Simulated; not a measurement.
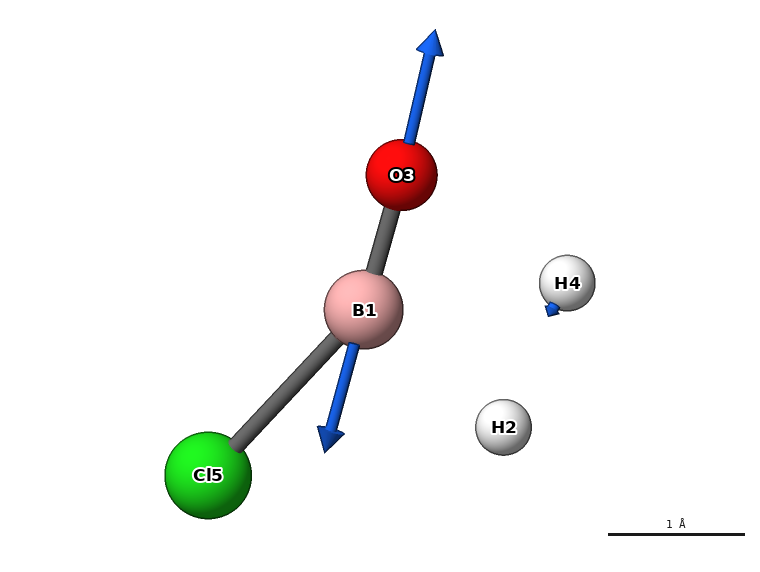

Arrows show the forces on the atoms, 0.03 Å of arrow for 1 eV/Å; forces under a tenth of the largest aren't drawn. Level of theory: PBE-D4/def2-TZVPP.

Question: Which bond do the forces act along most?

Answer: B1–O3, now 1.046 Å: the forces push its atoms apart, so a first step downhill lengthens it.

List the force components in the frame of the picture (x right, y up, z towards the viewer), in eV/Å.

| atom | Fx | Fy | Fz |
| --- | --- | --- | --- |
| B1 | −7.35 | −26.96 | −4.79 |
| H2 | 1.65 | 1.04 | −0.57 |
| O3 | 6.53 | 28.24 | 4.10 |
| H4 | −1.71 | −3.01 | 0.76 |
| Cl5 | 0.88 | 0.71 | 0.51 |

Time and hardware: the PBE-D4/def2-TZVPP run behind this (5 atoms in its input) took 0.55 s on 4 threads (processor not recorded). The program was a development build.
